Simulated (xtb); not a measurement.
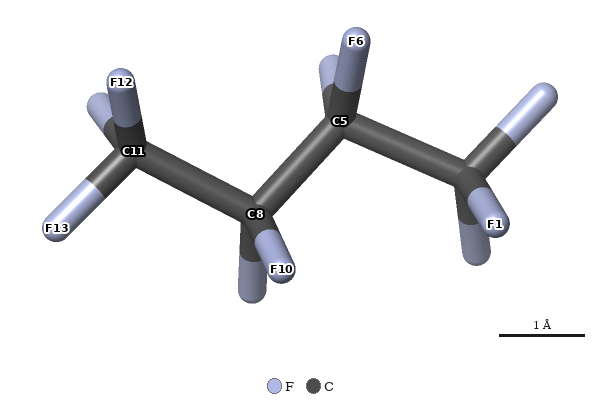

The input geometry (stick view, seen at a tilt; atoms are numbered from 1 in the order of the input). Bond lengths as drawn: C–C 1.53 to 1.64 Å and C–F 1.23 to 1.43 Å.

**C4F10: geometry relaxation (part 1 of 5)**

The run: geometry relaxation of C4F10, SMILES FC(F)(F)C(F)(F)C(F)(F)C(F)(F)F. Method and program: GFN1-xTB (xtb 6.7.1).

What the program printed:
```
* xtb version 6.7.1
   ID    Z sym.   atoms
    1    9 F      1, 3, 4, 6, 7, 9, 10, 12-14
    2    6 C      2, 5, 8, 11

           -------------------------------------------------
          |                Calculation Setup                |
           -------------------------------------------------

          program call               : xtb input.xyz --gfn 1 -o tight --input xtb.inp
          coordinate file            : input.xyz
          omp threads                :                     1

           -------------------------------------------------
          |                 G F N 1 - x T B                 |
           -------------------------------------------------

      * Hamiltonian:
        H0-scaling (s, p, d)           1.850000    2.250000    2.000000
        zeta-weighting                 0.000000
      * Dispersion:
        s8                             2.400000
        a1                             0.630000
        a2                             5.000000
        s9                             0.000000
      * Repulsion:
        kExp                           1.500000
        rExp                           1.000000
      * Coulomb:
        alpha                          2.000000
        third order                    atomic
        anisotropic                    false
      * Halogen bond correction:
        rad-scale                      1.300000
        damping                        0.440000

          ...................................................
          :                      SETUP                      :
          :.................................................:
          :  # basis functions                  56          :
          :  # atomic orbitals                  56          :
          :  # shells                           28          :
          :  # electrons                        86          :
          :  # halogen bonds                     0          :
          :  max. iterations                   250          :
          :  Hamiltonian                  GFN1-xTB          :
          :  restarted?                      false          :
          :  GBSA solvation                  false          :
          :  PC potential                    false          :
          :  electronic temp.          300.0000000     K    :
          :  accuracy                    1.0000000          :
          :  -> integral cutoff          0.2500000E+02      :
          :  -> integral neglect         0.1000000E-07      :
          :  -> SCF convergence          0.1000000E-05 Eh   :
          :  -> wf. convergence          0.2000000E-04 e    :
          :  Broyden damping             0.4000000          :
          :  net charge                          0          :
          :  unpaired electrons                  0          :
          ...................................................

 iter      E             dE          RMSdq      gap      omega  full diag
   1    -59.7349514 -0.597350E+02  0.681E+00    8.63       0.0  T
   2    -59.9677645 -0.232813E+00  0.395E+00    8.46       1.0  T
   3    -59.9687253 -0.960731E-03  0.173E+00    8.51       1.0  T
   4    -59.9694050 -0.679722E-03  0.107E-01    8.52       1.0  T
   5    -59.9696141 -0.209107E-03  0.122E-02    8.50       2.2  T
   6    -59.9696167 -0.261029E-05  0.249E-03    8.50      10.7  T
   7    -59.9696168 -0.118450E-06  0.494E-04    8.50      54.1  T
   8    -59.9696168 -0.395404E-08  0.223E-04    8.50     119.7  T
   9    -59.9696168 -0.632866E-09  0.525E-05    8.50     508.9  T
  10    -59.9696168 -0.210534E-10  0.170E-05    8.50    1572.9  T

   *** convergence criteria satisfied after 10 iterations ***

         #    Occupation            Energy/Eh            Energy/eV
      -------------------------------------------------------------
         1        2.0000           -0.9960263             -27.1033
       ...           ...                  ...                  ...
        37        2.0000           -0.6090593             -16.5733
        38        2.0000           -0.6043595             -16.4455
        39        2.0000           -0.5991206             -16.3029
        40        2.0000           -0.5977246             -16.2649
        41        2.0000           -0.5962402             -16.2245
        42        2.0000           -0.5706988             -15.5295
        43        2.0000           -0.5318190             -14.4715 (HOMO)
        44                         -0.2193490              -5.9688 (LUMO)
        45                         -0.1659769              -4.5165
        46                         -0.1497681              -4.0754
        47                         -0.1102437              -2.9999
        48                         -0.0811296              -2.2076
       ...                                ...                  ...
        56                          0.1800625               4.8998
      -------------------------------------------------------------
                  HL-Gap            0.3124700 Eh            8.5027 eV
             Fermi-level           -0.3755840 Eh          -10.2202 eV

 SCC (total)                   0 d,  0 h,  0 min,  0.027 sec
 SCC setup                      ...        0 min,  0.000 sec (  0.551%)
 Dispersion                     ...        0 min,  0.000 sec (  0.293%)
 classical contributions        ...        0 min,  0.000 sec (  0.102%)
 integral evaluation            ...        0 min,  0.006 sec ( 22.222%)
 iterations                     ...        0 min,  0.009 sec ( 31.116%)
 molecular gradient             ...        0 min,  0.012 sec ( 44.385%)
 printout                       ...        0 min,  0.000 sec (  1.236%)

         :::::::::::::::::::::::::::::::::::::::::::::::::::::
         ::                     SUMMARY                     ::
         :::::::::::::::::::::::::::::::::::::::::::::::::::::
         :: total energy             -59.838370135085 Eh    ::
         :: gradient norm              0.193772621874 Eh/a0 ::
         :: HOMO-LUMO gap              8.502742212620 eV    ::
         ::.................................................::
         :: SCC energy               -59.969616818008 Eh    ::
         :: -> electrostatic           0.197290392173 Eh    ::
         :: repulsion energy           0.136514994121 Eh    ::
         :: dispersion energy         -0.005268311198 Eh    ::
         :: halogen bond corr.         0.000000000000 Eh    ::
         :: add. restraining           0.000000000000 Eh    ::
         :: total charge               0.000000000000 e     ::
         :::::::::::::::::::::::::::::::::::::::::::::::::::::

      -----------------------------------------------------------
     |                   =====================                   |
     |                        A N C O P T                        |
     |                   =====================                   |
     |               Approximate Normal Coordinate               |
     |                Rational Function Optimizer                |
      -----------------------------------------------------------
      -----------------------------------------------------------
     |                   =====================                   |
     |                        A N C O P T                        |
     |                   =====================                   |
     |               Approximate Normal Coordinate               |
     |                Rational Function Optimizer                |
      -----------------------------------------------------------

          ...................................................
          :                      SETUP                      :
          :.................................................:
          :   optimization level             tight          :
          :   max. optcycles                   200          :
          :   ANC micro-cycles                  20          :
          :   degrees of freedom                36          :
          :.................................................:
          :   RF solver                   davidson          :
          :   write xtbopt.log                true          :
          :   linear?                        false          :
          :   energy convergence         0.1000000E-05 Eh   :
          :   grad. convergence          0.8000000E-03 Eh/α :
          :   maxmium RF displ.          1.0000000          :
          :   Hlow (freq-cutoff)         0.1000000E-01      :
          :   Hmax (freq-cutoff)         5.0000000          :
          :   S6 in model hess.         20.0000000          :
          ...................................................

generating ANC from exact Hessian ...
Using Swart-Hessian
 Shifting diagonal of input Hessian by    0.0000000000000000
 Lowest  eigenvalues of input Hessian
    0.000000    0.000000    0.000000    0.000000    0.000000    0.000000
    0.128239    0.163627    0.244929    0.252252    0.431685    0.478542
    0.546626    0.554790    0.575110    0.584130    0.616712    0.670852
 Highest eigenvalues
    1.721740    1.759010    1.845299    1.980190    2.236256    2.395386

........................................................................
.............................. CYCLE    1 ..............................
........................................................................

 iter      E             dE          RMSdq      gap      omega  full diag
   1    -59.9696168 -0.599696E+02  0.570E-06    8.50       0.0  T
   2    -59.9696168 -0.270006E-12  0.186E-06    8.50   14353.1  T
   3    -59.9696168 -0.426326E-13  0.108E-06    8.50   24785.9  T
     SCC iter.                  ...        0 min,  0.003 sec
     gradient                   ...        0 min,  0.012 sec
 * total energy  :   -59.8383701 Eh     change       -0.3133493E-11 Eh
   gradient norm :     0.1937726 Eh/α   predicted     0.0000000E+00 (-100.00%)
   displ. norm   :     0.1432102 α      lambda       -0.2504918E-01
   maximum displ.:     0.0567775 α      in ANC's #28, #22, #25, ...

........................................................................
.............................. CYCLE    2 ..............................
........................................................................

 iter      E             dE          RMSdq      gap      omega  full diag
   1    -59.9765135 -0.599765E+02  0.154E-01    9.23       0.0  T
   2    -59.9770138 -0.500309E-03  0.620E-02    9.20       1.0  T
   3    -59.9770445 -0.306282E-04  0.332E-02    9.20       1.0  T
   4    -59.9770448 -0.322396E-06  0.121E-02    9.19       2.2  T
   5    -59.9770450 -0.224730E-06  0.793E-04    9.19      33.7  T
   6    -59.9770450 -0.889568E-08  0.275E-04    9.19      97.1  T
   7    -59.9770450 -0.116423E-08  0.737E-05    9.19     362.8  T
   8    -59.9770450 -0.860894E-10  0.108E-05    9.19    2480.9  T
     SCC iter.                  ...        0 min,  0.005 sec
     gradient                   ...        0 min,  0.012 sec
 * total energy  :   -59.8574179 Eh     change       -0.1904779E-01 Eh
   gradient norm :     0.1118697 Eh/α   predicted    -0.1278146E-01 ( -32.90%)
   displ. norm   :     0.2032461 α      lambda       -0.2006924E-01
   maximum displ.:     0.0763427 α      in ANC's #22, #5, #25, ...

........................................................................
.............................. CYCLE    3 ..............................
........................................................................

 iter      E             dE          RMSdq      gap      omega  full diag
   1    -59.9835867 -0.599836E+02  0.178E-01    9.93       0.0  T
   2    -59.9842254 -0.638641E-03  0.748E-02    9.95       1.0  T
   3    -59.9842666 -0.411977E-04  0.404E-02    9.95       1.0  T
   4    -59.9842684 -0.185509E-05  0.197E-02    9.96       1.4  T
   5    -59.9842688 -0.344444E-06  0.173E-03    9.96      15.5  T
   6    -59.9842688 -0.541252E-07  0.381E-04    9.96      70.2  T
   7    -59.9842688 -0.207866E-08  0.692E-05    9.96     386.0  T
   8    -59.9842688 -0.898126E-10  0.246E-05    9.96    1086.3  T
     SCC iter.                  ...        0 min,  0.006 sec
     gradient                   ...        0 min,  0.013 sec
 * total energy  :   -59.8700815 Eh     change       -0.1266361E-01 Eh
   gradient norm :     0.0481692 Eh/α   predicted    -0.1044914E-01 ( -17.49%)
   displ. norm   :     0.0952963 α      lambda       -0.3431684E-02
   maximum displ.:     0.0402301 α      in ANC's #22, #5, #12, ...

........................................................................
.............................. CYCLE    4 ..............................
........................................................................

 iter      E             dE          RMSdq      gap      omega  full diag
   1    -59.9871193 -0.599871E+02  0.605E-02   10.02       0.0  T
   2    -59.9871881 -0.688100E-04  0.274E-02   10.03       1.0  T
   3    -59.9871929 -0.472774E-05  0.140E-02   10.03       1.9  T
   4    -59.9871932 -0.395308E-06  0.643E-03   10.03       4.2  T
   5    -59.9871933 -0.352023E-07  0.802E-04   10.03      33.3  T
   6    -59.9871933 -0.940798E-08  0.153E-04   10.03     175.1  T
   7    -59.9871933 -0.324178E-09  0.307E-05   10.03     870.0  T
     SCC iter.                  ...        0 min,  0.005 sec
     gradient                   ...        0 min,  0.015 sec
 * total energy  :   -59.8723477 Eh     change       -0.2266143E-02 Eh
   gradient norm :     0.0360432 Eh/α   predicted    -0.1731421E-02 ( -23.60%)
   displ. norm   :     0.0642287 α      lambda       -0.1539696E-02
   maximum displ.:     0.0264790 α      in ANC's #22, #23, #24, ...

........................................................................
.............................. CYCLE    5 ..............................
........................................................................

 iter      E             dE          RMSdq      gap      omega  full diag
   1    -59.9899124 -0.599899E+02  0.298E-02   10.16       0.0  T
   2    -59.9899244 -0.119807E-04  0.153E-02   10.16       1.7  T
   3    -59.9899254 -0.945001E-06  0.751E-03   10.16       3.6  T
   4    -59.9899254 -0.739385E-07  0.186E-03   10.16      14.4  T
   5    -59.9899254 -0.796328E-08  0.432E-04   10.16      61.9  T
   6    -59.9899254 -0.245477E-08  0.708E-05   10.16     377.6  T
   7    -59.9899254 -0.723901E-10  0.170E-05   10.16    1569.8  T
     SCC iter.                  ...        0 min,  0.005 sec
     gradient                   ...        0 min,  0.015 sec
 * total energy  :   -59.8734842 Eh     change       -0.1136552E-02 Eh
   gradient norm :     0.0269020 Eh/α   predicted    -0.7730233E-03 ( -31.99%)
   displ. norm   :     0.0683171 α      lambda       -0.1327100E-02
   maximum displ.:     0.0310529 α      in ANC's #23, #24, #22, ...
```

The xtb run behind this (14 atoms in its input) took 0.64 s on one thread of Intel Xeon at 2.5 GHz (Skylake/Cascade Lake). Command: `xtb input.xyz --gfn 1 -o tight --input xtb.inp > xtb.out 2> xtb.err`. The host was shared, so the time is rough.
